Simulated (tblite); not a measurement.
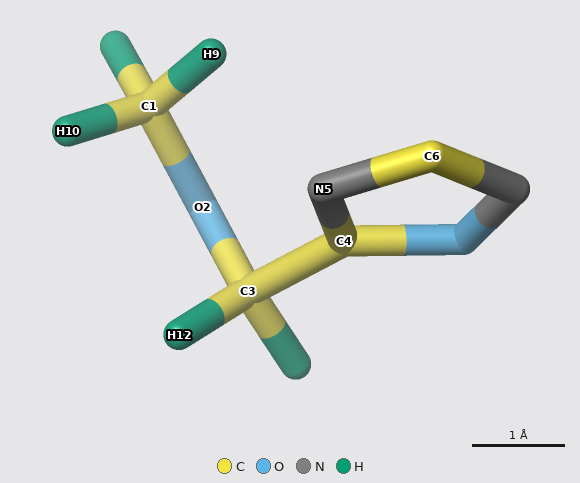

Starting structure of C4H5N2O2 (multiplicity 2). The picture is a stick view, seen at a tilt.

These are results of tblite, GFN2-xTB geometry optimisation, gas phase, not measurements.

```xyz
13

C     1.6641    0.4870    0.6313
O     1.2593   -0.8258    0.4523
C     0.3307   -1.0066   -0.5311
C    -0.9372   -0.2439   -0.2994
N    -1.1685    0.9866   -0.6948
C    -2.4084    1.3044   -0.2909
N    -2.8672    0.2413    0.3545
O    -1.9935   -0.6950    0.3679
H     0.8489    1.1641    0.9002
H     2.1650    0.8979   -0.2683
H     2.4187    0.4984    1.4373
H     0.6671   -0.7361   -1.5448
H     0.0167   -2.0720   -0.5320
```

Where does the relaxation end?

The atom that moves furthest after the best rigid fit is O8 (0.52 Å). By element the largest moves are O 0.52 Å, N 0.49 Å, H 0.42 Å, C 0.30 Å. Near-neighbour distances that change, for instance: N7–O8 1.281 → 1.383 Å, C6–N7 1.326 → 1.286 Å, O2–C3 1.365 → 1.398 Å, C1–O2 1.385 → 1.413 Å. Among the angles between lasting bonds that change: N5–C6–N7 106.0° → 116.3°, C6–N7–O8 110.8° → 103.1°, C3–C4–O8 125.3° → 119.8°. Among other motions, torsion angles change about C3–C4 by about 25°. After 91 geometry steps the energy has fallen by 46.2 kJ/mol. Cost: 0.49 s on 1 thread of Arm Neoverse V1, with other jobs on the host.

Final geometry:

```xyz
13

C     1.8171    0.5223    0.5517
O     1.1749   -0.7359    0.5966
C     0.2655   -0.9569   -0.4424
C    -1.0085   -0.1949   -0.2636
N    -1.1686    1.1005   -0.2231
C    -2.4862    1.2083   -0.0182
N    -3.1430    0.1056    0.0637
O    -2.1616   -0.8551   -0.0973
H     1.0960    1.3415    0.6133
H     2.4020    0.6258   -0.3690
H     2.4806    0.5491    1.4125
H     0.7047   -0.6869   -1.4161
H     0.0227   -2.0230   -0.4260
```

After the run, drawn alike:

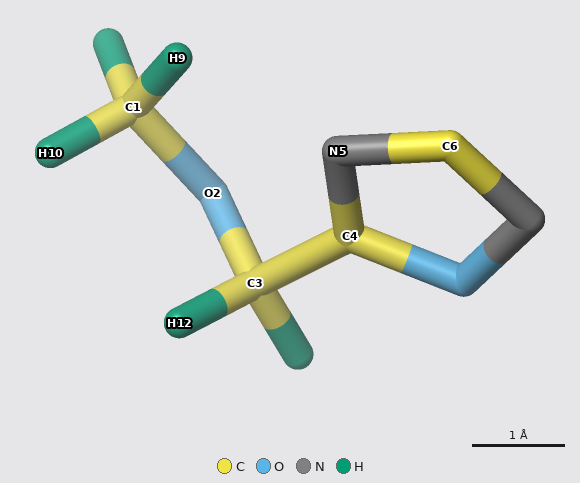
